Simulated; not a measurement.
# TiO$_{2}$ (charge +1): single-point calculation

TiO$_{2}$ (P1, 6 atoms in the cell, total charge +1), computed with DFT with r2SCAN, PAW plane waves, Ueff = 3.87 eV on Ti d, spin-polarised.

The structure is a deliberately distorted cell. Figures and captions count atoms from 1; the log counts them from 0 in places.

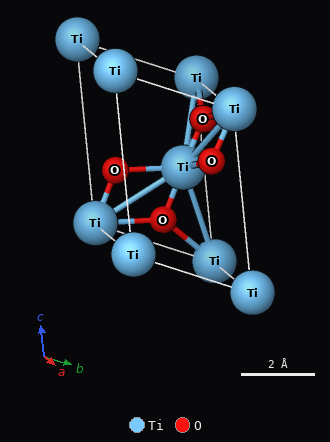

Figure 1. The structure (ball-and-stick view of the cell of the calculation, set on other vectors, seen slightly off an axis).

Input
```yaml
crystal:
  lattice:
    - [-1.80388289, 1.92401424, 4.49837321]
    - [1.8683916, -1.83153054, 4.48725381]
    - [1.77232156, 1.79996921, -4.46161313]
  atoms:
    - { symbol: Ti, position: [0.00841802, 0.00544257, 0.00675644], spin: 0.7 }
    - { symbol: Ti, position: [0.73730015, 0.26528985, 0.49625063], spin: -0.7 }
    - { symbol: O, position: [0.17693172, 0.16915025, 0.98837047] }
    - { symbol: O, position: [0.90330354, 0.43187444, 0.50210355] }
    - { symbol: O, position: [0.57554941, 0.08399844, 0.5025176] }
    - { symbol: O, position: [0.8212984, 0.82266342, 0.99111142] }
  symmetry: { detect: false, time_reversal: true }
kpoints:
  mp_grid: { grid: [5, 5, 7], shift: [0.0, 0.0, 0.5] }
magnetization:
  spin_polarized: true
scf:
  occupations: { method: fermi_dirac, width: 0.1376 }
  lower_state_search: "off"
  max_iter: 200
hamiltonian:
  pseudopotentials: { kind: paw }
  xc: r2scan
  hubbard:
    projectors: all-electron-ortho-atomic
    sites: [{ species: Ti, l: d, u_eff: 3.87 }]
total_charge: 1
basis:
  ecutwfc: 500
  fft_grid_basis: typed
output:
  forces: true
  stress: true
  eigenvalues: true
  populations: true
  elf: true
  write_potential: true
  volumetric_format: npy
  dos:
    e_range: [-12, 8]
    de: 0.05
    projected: { site_lists: { O: [O], Ti: [Ti] } }
checkpoint:
  read: saved_state
```

Hardware: 1 thread of Arm Neoverse V2, 24 GiB of memory available, shared host.

Launch command:
```bash
dft run input.yaml --threads 1 --pin off --max-ram 2560MiB --backend cpu --events-out ev --progress --plain --runs-dir out
```

What the program printed
```
Ti: projections on atomic orbitals take those of the free atom [Ne] 3s2 3p6 3d2 4s2, of charge +0.00 (hamiltonian.pseudopotentials.projection_atoms); the dataset's partial waves leave at most 4.1e-7 of an orbital's norm unspanned inside its sphere
O: projections on atomic orbitals take those of the free atom [He] 2s2 2p4, of charge +0.00 (hamiltonian.pseudopotentials.projection_atoms); the dataset's partial waves leave at most 1.9e-8 of an orbital's norm unspanned inside its sphere
Engine: dft, aarch64-unknown-linux-gnu
Pseudopotentials: kind: paw
Pseudopotential: Ti, paw, valence charge 12, recommended cutoff 500 eV (meta_gga), Ti.paw
Pseudopotential: O, paw, valence charge 6, recommended cutoff 500 eV (meta_gga), O.paw
Functional definition: r2SCAN
  parameter k0 = 0.174
  parameter k1 = 0.065
  parameter a1 = 4.9479
  exchange = r2scan_x(k0 = k0, k1 = k1, a1 = a1)
  correlation = r2scan_c
Crystal: 6 atoms, lattice volume = 60.900 Å³
Basis set: ecut = 500 eV, 1561 PW (Γ), exchange–correlation on 160×160×160 points (64 copies of the dense FFT grid, shifted against one another)
Bands: 31, of which v1, the nominal top of the filled ones, is band 24 counted from 1 (23 counted from 0)
Symmetry: 1 space group operations
k-points: 88 of 175 (time reversal used)
Non-local potential: Ti, projectors of the file, l = 0: 3, l = 1: 2, l = 2: 3, l = 3: 1
Non-local potential: O, projectors of the file, l = 0: 2, l = 1: 2, l = 2: 1
PAW form: soft (Blöchl's): semilocal exchange-correlation on the pseudo side does not see the compensation charge
PAW frozen core: Ti, regenerated for the run's functional (the file was generated under x = pbe(κ = 0.804, μ = 0.2195149727645171), c = pbe(β = 0.06672455060314922))
PAW frozen core: O, regenerated for the run's functional (the file was generated under x = pbe(κ = 0.804, μ = 0.2195149727645171), c = pbe(β = 0.06672455060314922))
PAW one-centre angular grid: Ti, 590 points (default); XC on 160 Gauss nodes
PAW one-centre angular grid: O, 302 points (default); XC on 160 Gauss nodes
Initial density: read from a saved state, or passed on in memory by an earlier SCF of this step, an earlier step, the calling program or the single point that the run made first
Starting moments: Σ|m| = 1.4 μB on 2 of 6 sites; this step starts from the density that it was given
Initial wavefunctions: pseudopotential atomic-orbital guess
Functional: x = r2scan, c = r2scan; τ floored in thin density (d = 2e-4 eV/Å³)
iter 1 solved again at ethr=6.76e-6 eV; its pass at ethr=3.10e-3 eV (dr2=3.18e-3 eV) is discarded
SCF iter   1: F=-7283.140866 eV  HF=-7282.987197 eV  |F-HF|=1.54e-1  |Δ(HF+E_count)|=         —  Δρ=5.20e-3 (↑4.44e-3 ↓5.20e-3)  dr2=3.18e-3  dr2_τ=3.33e-3  dr2_m=1.97e-3  M=0.524 μB ∫|m|=0.598 μB  β_m=0.30  ethr=6.76e-6  ⟨swp⟩=2.0  Hψ=32044  notcnv=0
preconditioner: auto → Kerker (q_TF=auto, 2.613 Å⁻¹)  [metal: Δε(μ)=0.002 eV  Ē_g=12.811 eV  σ=0.138 eV  W_gap=0.00  n_scr=14 (ndim 8)  ℏωp=26.5 eV  f_vac=0.149  D(μ)=2.35/eV (n_scr^D=14)]
spin=Collinear: Kerker preconditioning applied to the charge; magnetization (m = ρ↑ − ρ↓) channel mixes plain (no charge-response kernel on spin).
SCF iter   2: F=-7283.145257 eV  HF=-7283.122537 eV  |F-HF|=2.27e-2  |Δ(HF+E_count)|=   1.35e-1  Δρ=3.76e-3 (↑3.22e-3 ↓3.76e-3)  dr2=1.66e-3  dr2_τ=1.29e-3  dr2_m=1.02e-3  M=0.523 μB ∫|m|=0.595 μB  β_m=0.30  ethr=6.76e-6  ⟨swp⟩=2.0  Hψ=11440  notcnv=0  κ⁻¹=1.0e0(r=1)
SCF iter   3: F=-7283.145969 eV  HF=-7283.140948 eV  |F-HF|=5.02e-3  |Δ(HF+E_count)|=   1.84e-2  Δρ=1.88e-3 (↑1.53e-3 ↓1.88e-3)  dr2=3.46e-4  dr2_τ=3.20e-4  dr2_m=5.16e-4  M=0.524 μB ∫|m|=0.596 μB  β_m=1.00  ethr=3.54e-6  ⟨swp⟩=2.0  Hψ=8903  notcnv=0  κ⁻¹=2.8e-1(r=2)
SCF iter   4: F=-7283.146272 eV  HF=-7283.146240 eV  |F-HF|=3.27e-5  |Δ(HF+E_count)|=   5.29e-3  Δρ=1.48e-4 (↑1.46e-4 ↓1.48e-4)  dr2=2.10e-5  dr2_τ=2.10e-6  dr2_m=1.28e-6  M=0.525 μB ∫|m|=0.597 μB  β_m=0.30  ethr=7.35e-7  ⟨swp⟩=2.0  Hψ=10384  notcnv=0  κ⁻¹=8.1e-3(r=3)
SCF iter   5: F=-7283.146279 eV  HF=-7283.146275 eV  |F-HF|=3.93e-6  |Δ(HF+E_count)|=   3.54e-5  Δρ=7.96e-5 (↑7.96e-5 ↓7.46e-5)  dr2=8.82e-6  dr2_τ=2.56e-7  dr2_m=7.40e-7  M=0.525 μB ∫|m|=0.597 μB  β_m=0.30  ethr=4.46e-8  ⟨swp⟩=2.1  Hψ=7515  notcnv=0  κ⁻¹=1.0e-3(r=4)
SCF iter   6: F=-7283.146280 eV  HF=-7283.146279 eV  |F-HF|=1.32e-6  |Δ(HF+E_count)|=   3.59e-6  Δρ=4.55e-5 (↑3.42e-5 ↓4.55e-5)  dr2=2.85e-6  dr2_τ=6.86e-8  dr2_m=4.27e-7  M=0.525 μB ∫|m|=0.597 μB  β_m=0.30  ethr=1.88e-8  ⟨swp⟩=2.9  Hψ=9246  notcnv=0  κ⁻¹=2.4e-4(r=5)
SCF iter   7: F=-7283.146281 eV  HF=-7283.146279 eV  |F-HF|=1.39e-6  |Δ(HF+E_count)|=   6.07e-7  Δρ=3.93e-5 (↑3.13e-5 ↓3.93e-5)  dr2=8.79e-7  dr2_τ=5.88e-8  dr2_m=2.86e-7  M=0.525 μB ∫|m|=0.597 μB  β_m=1.20  ethr=6.05e-9  ⟨swp⟩=2.6  Hψ=7985  notcnv=0
Mixer restart at iter 7: flushing history
spin-set hold released at iteration 7 (site moments contracting): the magnetisation degrees of freedom join the quasi-Newton model from the next iteration; the mixer history was flushed
SCF iter   8: F=-7283.146281 eV  HF=-7283.146281 eV  |F-HF|=4.98e-7  |Δ(HF+E_count)|=   1.18e-6  Δρ=2.35e-5 (↑1.86e-5 ↓2.35e-5)  dr2=5.59e-7  dr2_τ=2.14e-8  dr2_m=3.66e-8  M=0.525 μB ∫|m|=0.597 μB  β_m=1.20  ethr=1.87e-9  ⟨swp⟩=2.0  Hψ=8212  notcnv=0  κ⁻¹=1.0e0(r=1)
SCF iter   9: F=-7283.146281 eV  HF=-7283.146281 eV  |F-HF|=2.97e-7  |Δ(HF+E_count)|=   3.41e-7  Δρ=1.38e-5 (↑1.24e-5 ↓1.38e-5)  dr2=3.16e-7  dr2_τ=8.04e-9  dr2_m=1.65e-8  M=0.526 μB ∫|m|=0.597 μB  β_m=1.20  ethr=1.19e-9  ⟨swp⟩=2.2  Hψ=7064  notcnv=0  κ⁻¹=2.2e-1(r=2)
SCF iter  10: F=-7283.146281 eV  HF=-7283.146281 eV  |F-HF|=1.28e-7  |Δ(HF+E_count)|=   3.17e-7  Δρ=6.91e-6 (↑6.91e-6 ↓6.72e-6)  dr2=1.14e-7  dr2_τ=1.24e-9  dr2_m=4.53e-9  M=0.526 μB ∫|m|=0.598 μB  β_m=1.20  ethr=6.73e-10  ⟨swp⟩=2.1  Hψ=8134  notcnv=0  κ⁻¹=2.8e-2(r=3)
iter 11 did not close the SCF: its close was put off for a magnetic moment that had not settled (scf_convergence_deferred on its scf_iter line)
SCF iter  11: F=-7283.146281 eV  HF=-7283.146281 eV  |F-HF|=5.96e-8  |Δ(HF+E_count)|=   1.43e-7  Δρ=7.43e-6 (↑7.43e-6 ↓5.85e-6)  dr2=4.53e-8  dr2_τ=1.10e-9  dr2_m=4.63e-9  M=0.527 μB ∫|m|=0.598 μB  β_m=1.20  ethr=2.13e-10  ⟨swp⟩=8.7  Hψ=29944  notcnv=0  κ⁻¹=1.0e-2(r=4)
iter 12 did not close the SCF: its close was put off for a magnetic moment that had not settled (scf_convergence_deferred on its scf_iter line)
SCF iter  12: F=-7283.146281 eV  HF=-7283.146281 eV  |F-HF|=2.60e-8  |Δ(HF+E_count)|=   8.45e-8  Δρ=5.02e-6 (↑5.02e-6 ↓4.57e-6)  dr2=1.25e-8  dr2_τ=7.66e-10  dr2_m=4.63e-9  M=0.527 μB ∫|m|=0.599 μB  β_m=1.20  ethr=9.64e-11  ⟨swp⟩=6.8  Hψ=31293  notcnv=0  κ⁻¹=6.2e-3(r=5)
iter 13 did not close the SCF: its close was put off for a magnetic moment that had not settled (scf_convergence_deferred on its scf_iter line)
SCF iter  13: F=-7283.146281 eV  HF=-7283.146281 eV  |F-HF|=1.32e-8  |Δ(HF+E_count)|=   4.13e-8  Δρ=2.58e-6 (↑2.35e-6 ↓2.58e-6)  dr2=2.91e-9  dr2_τ=2.88e-10  dr2_m=2.08e-9  M=0.527 μB ∫|m|=0.599 μB  β_m=1.20  ethr=2.67e-11  ⟨swp⟩=6.2  Hψ=32102  notcnv=0  κ⁻¹=3.7e-3(r=6)
iter 14 did not close the SCF: its close was put off for a magnetic moment that had not settled (scf_convergence_deferred on its scf_iter line)
SCF iter  14: F=-7283.146281 eV  HF=-7283.146281 eV  |F-HF|=1.00e-8  |Δ(HF+E_count)|=   1.56e-8  Δρ=1.67e-6 (↑1.57e-6 ↓1.67e-6)  dr2=1.37e-9  dr2_τ=1.18e-10  dr2_m=1.12e-9  M=0.527 μB ∫|m|=0.599 μB  β_m=1.20  ethr=6.19e-12  ⟨swp⟩=5.5  Hψ=30960  notcnv=0  κ⁻¹=9.9e-4(r=7)
iter 15 did not close the SCF: its close was put off for a magnetic moment that had not settled (scf_convergence_deferred on its scf_iter line)
SCF iter  15: F=-7283.146282 eV  HF=-7283.146281 eV  |F-HF|=7.17e-9  |Δ(HF+E_count)|=   1.22e-8  Δρ=1.39e-6 (↑1.39e-6 ↓1.19e-6)  dr2=7.43e-10  dr2_τ=7.70e-11  dr2_m=7.04e-10  M=0.528 μB ∫|m|=0.600 μB  β_m=1.20  ethr=2.91e-12  ⟨swp⟩=5.2  Hψ=30948  notcnv=0  κ⁻¹=3.8e-4(r=8)
iter 16 did not close the SCF: its close was put off for a magnetic moment that had not settled (scf_convergence_deferred on its scf_iter line)
SCF iter  16: F=-7283.146282 eV  HF=-7283.146282 eV  |F-HF|=4.36e-9  |Δ(HF+E_count)|=   1.07e-8  Δρ=1.20e-6 (↑1.20e-6 ↓8.89e-7)  dr2=4.67e-10  dr2_τ=5.50e-11  dr2_m=4.42e-10  M=0.528 μB ∫|m|=0.600 μB  β_m=1.20  ethr=1.58e-12  ⟨swp⟩=5.1  Hψ=30685  notcnv=0  κ⁻¹=2.3e-4(r=8)
SCF iter  17: F=-7283.146282 eV  HF=-7283.146282 eV  |F-HF|=1.14e-9  |Δ(HF+E_count)|=   1.25e-8  Δρ=7.41e-7 (↑7.41e-7 ↓5.33e-7)  dr2=1.74e-10  dr2_τ=1.96e-11  dr2_m=1.54e-10  M=0.528 μB ∫|m|=0.600 μB  ethr=1.00e-12  ⟨swp⟩=5.3  Hψ=31284  notcnv=0
WARN: the starting moments, 1.4 μB in size (2 sites), cancel, and the state that the SCF closed on does not: its net magnetisation is 5.3e-1 μB in size, over 0.1 of its absolute magnetisation of 6.0e-1 μB. That can be the system's own (a ferrimagnet, charge order, parts that are not each other's image, a moment on a site that was given none, an odd count of electrons). If an antiferromagnet was meant, this may not be its state of lowest energy; this SCF does not show which is lower. To compare, run with the total held at zero (magnetization.initial_magnetization: 0 with magnetization.spin_locking.lock_magnetization: hard), from starting moments near the sizes expected that add up to zero. This SCF took its magnetisation from a saved state (the deck's checkpoint.read, a session's seed or a resume), or from the single point or search that the run made first, and not from the starting moments. Where the run's atoms have moved since that state, how it is taken is a key of its own (checkpoint.density_extrapolation: follow_atoms, where typed, takes the whole of its magnetisation to them with its atoms, but for some exceptions; the density_extrapolation keyword of a session's seed is the same key). To be rid of a resumed run's state, run its deck in a fresh run directory. To be rid of the state of a single point that the run made first, give starting moments in the input or, where a deck that gives them still makes one, type scf.lower_state_search: off. To try another start, run it without that state.
SCF 1 converged in 17 iterations: F = -7283.146282 eV  dr2 = 1.74e-10
  greatest PAW one-centre occupation: 1.003 electrons in one spin orbital (limit 2), on the Ti atom at site 1 (counted from 0), in its partial waves of l = 1
```

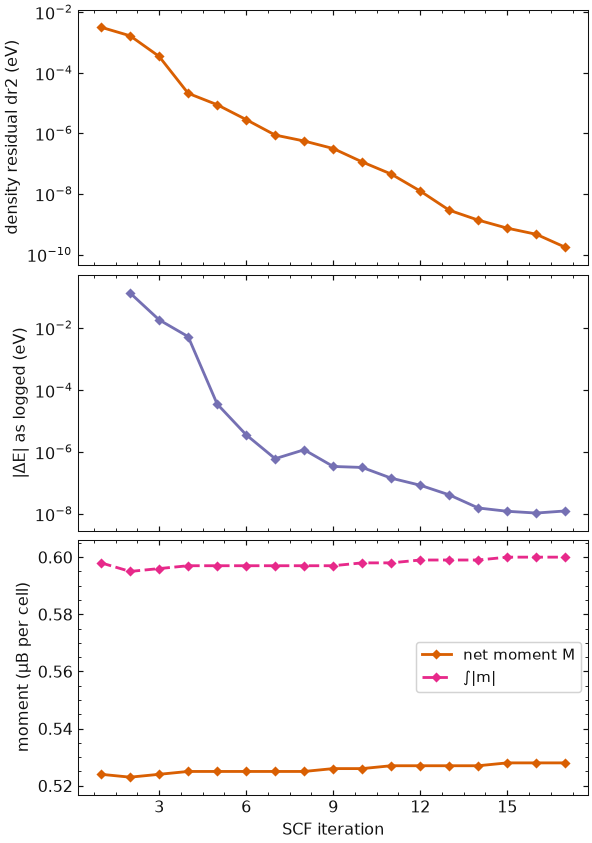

Figure 2. Convergence of the self-consistent field: density residual dr2, size of the energy change and magnetic moment against the SCF iteration. The residual falls at every step. The net moment stays at 0.5 μB per cell.

```
this state was not tested for a lower state beside it, because the mixer in use, unlike msr1, does not test its closes by its own steps (another_mixer; see scf.mixing.algorithm and scf.lower_state_search)
SCF converged after 17 iterations
Magnetization: 0.5279 μB (23.7640 up, 23.2360 down)
Absolute magnetization: 0.6085 μB (∫|ρ↑−ρ↓|, with the PAW one-centre terms)
Spin contamination: 0.0053 ħ² per cell (⟨S²⟩ above its minimum at these occupations)
Per-site moments (μB) at R_I (Å): [(-0.009637793411726074, 0.6496832568897188), (0.001275382994746788, 0.6057629485349157), (0.12179274878187757, 0.6496832568897188), (0.08937164936887786, 0.6057629485349157), (0.1625447390229701, 0.6475483562772035), (0.07730244980933111, 0.657244196033507)]
Free energy (F): -7283.146282 eV
Harris-Foulkes:  -7283.146282 eV  (|F-HF|=1.14e-9)
Internal energy: -7283.001874 eV  (E = F + TS)
E sigma→0 (E₀):  -7283.074078 eV
Entropy (-TS):   -0.144407 eV (-24.068 meV/atom)
Fermi energy:    9.092736 eV
--- Per-component energies (eV) ---
  E_band       = -452.044609
  E_kinetic    = 1287.490168
  E_local      = -3908.924248  (includes V_loc(G=0)·N_el)
  E_nonlocal   = 198.162366
  E_hartree    = 1560.855010
  E_xc         = -481.436418
  E_vxc        = -692.328862  (∫ρ·V_xc dr)
  E_hubbard    = 6.253362  (on-site DFT+U / exact-exchange correction)
  E_vhub       = 4.102747  (the Hubbard potential's part of the band-sum identity)
  E_paw        = -2755.166970  (= ΣΔE_a)
  E_vpaw       = -508.131381  (= ΣTr[D̂ρ^β])
  E_aug_tail   = 0.004345  (compensation charges beyond the density's cutoff)
  E_vtau       = 45.870599  (kinetic-family band-sum trace: ∫τ·v_τ [+ j·A + Jᵃ·Aᵃ] dr)
  E_ewald      = -3189.604811
  E_core_change = -0.634678  (= ΣΔE_core)
  E_smearing   = -0.144407  (= −TS)
  E_closure    = 0.000000  (closes the sum)
  E_deformation_potential = 19.365648  (in the stress; not in F)
  Σ components = -7283.146282   (vs F -7283.146282, Δ=0.00e0)
--- Forces (eV/Å), atoms counted from 1 ---
  atom   1  Ti     1.09305287     0.62299334     0.02965849
  atom   2  Ti    -0.74340422    -0.59737862    -7.75984261
  atom   3  O     -0.38761831    -0.92727136    15.36057923
  atom   4  O     -1.35333688     0.58642429    25.26793854
  atom   5  O     -0.19225829     0.80113328   -18.01250932
  atom   6  O      1.58356081    -0.48588965   -14.88580136
  max |Σ_I F_I| component: 2.30e-5 eV/Å
--- Stress (GPa, compression-positive) ---
       56.892560       0.101482       2.056018
        0.101483      42.895105       2.007904
        2.055997       2.007913     294.390452
  P = ⅓ Tr σ = 131.3927 GPa (1313.927 kbar)
--- Band table (eV; the first three rows and the last of 176) ---
  k-point 0 ↑: bands = ["-49.9139", "-49.5047", "-27.0642", "-25.9976", "-25.0240", "-24.9594", "-24.4887", "-24.4284", "-11.7398", "-9.6784", "-8.5260", "-7.6895", "1.2997", "2.0651", "2.3072", "4.3042", "4.5431", "5.0734", "6.6359", "7.3271", "7.6112", "8.4931", "8.8259", "9.1741", "13.0283", "14.0834", "14.9618", "15.0684", "15.2343", "15.6778", "16.1559"]
  k-point 1 ↑: bands = ["-49.9063", "-49.5070", "-26.9978", "-26.1164", "-25.0371", "-24.9656", "-24.5260", "-24.4460", "-11.4196", "-9.7131", "-8.4105", "-7.7202", "1.6380", "2.3383", "2.5927", "4.2421", "4.6434", "5.0109", "6.4592", "7.1298", "7.3582", "7.6924", "7.8922", "8.7663", "13.5086", "13.9435", "14.5195", "14.9096", "15.2809", "15.7296", "16.0942"]
  k-point 2 ↑: bands = ["-49.8967", "-49.5097", "-26.8875", "-26.2896", "-25.0631", "-24.9683", "-24.5748", "-24.4632", "-10.9161", "-9.8756", "-8.2345", "-7.8053", "2.4079", "2.9838", "3.1376", "4.1681", "4.5916", "5.0487", "5.4207", "6.1189", "6.2623", "6.9612", "7.8863", "8.7894", "13.6465", "13.9541", "14.1626", "14.6714", "15.4719", "15.6837", "16.5924"]
  k-point 87 ↓: bands = ["-49.9224", "-49.5090", "-26.8991", "-26.2231", "-25.0733", "-24.9953", "-24.5523", "-24.4695", "-10.8696", "-9.5364", "-8.0501", "-7.4683", "2.0829", "2.9827", "3.2880", "4.2487", "4.7554", "5.2828", "6.0068", "6.9280", "7.2844", "7.4297", "7.8807", "9.1816", "13.5790", "13.8991", "14.2437", "14.8764", "15.3476", "15.6951", "16.4793"]
Occupation matrices written to [file]
--- Löwdin populations: 6 sites ---
  site symbol       q [e]    m [muB]
     0     Ti     10.4160    -0.0318
     1     Ti     10.4957    -0.0180
     2      O      6.5111     0.1551
     3      O      6.4043     0.1179
     4      O      6.5182     0.2086
     5      O      6.4982     0.0962
  spilling = 0.003331 (of n_electrons = 47.000000)
```

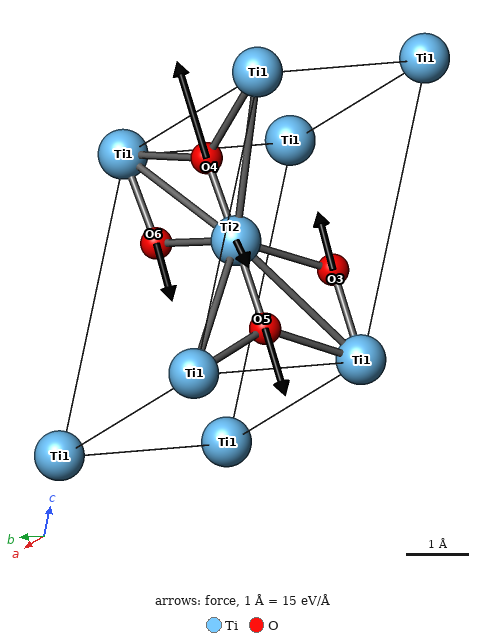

Figure 3. Forces on the atoms as black arrows (ball-and-stick view of the cell of the calculation, set on other vectors, seen at an oblique angle; atoms are numbered from 1 in the order of the input); the smallest are left out. The largest act on O4 (25.31 eV/Å); O5 (18.03 eV/Å); O3 (15.39 eV/Å); O6 (14.98 eV/Å), among others. The geometry is not a stationary point of this energy.

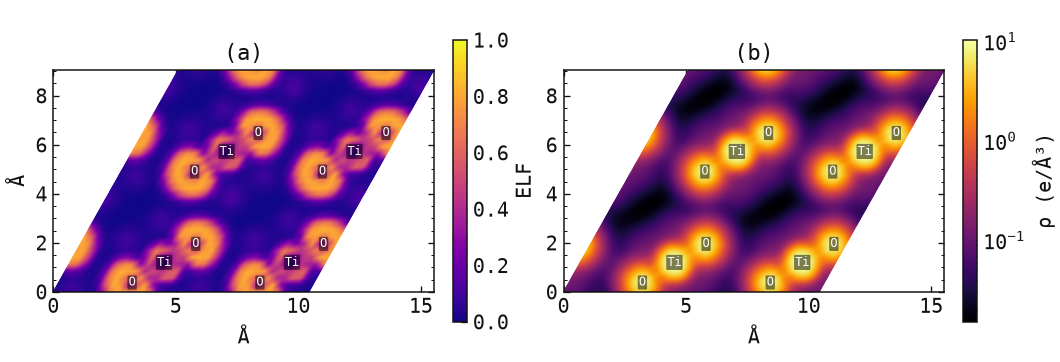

Figure 4. (a) electron localisation function; (b) valence pseudo-density on the plane of lattice vectors 1 and 2 of the input at fractional height 0.496 along vector 3, 2 × 2 cells, interpolated from points about 0.3 Å apart. The plane passes within 0.2 Å of Ti and O sites. The density in this plane falls to 0.016 e/Å³ at its lowest. The fields are smooth PAW fields, not the true ones close to the nuclei.

Summary

```tsv
quantity	value
outcome	converged
space group (tolerance 0.01 Å)	P1 (1)
electrons treated	47
free energy	−7283.1463 eV
Fermi energy	9.093 eV
net moment of the cell	0.53 μB
integrated absolute moment	0.61 μB
pressure	131.39 GPa
largest force (length of the vector)	25.311 eV/Å
wall time	3.9 min
peak memory	0.93 GiB
```

Remarks

Warnings of the run: the state was not tested for a lower one.
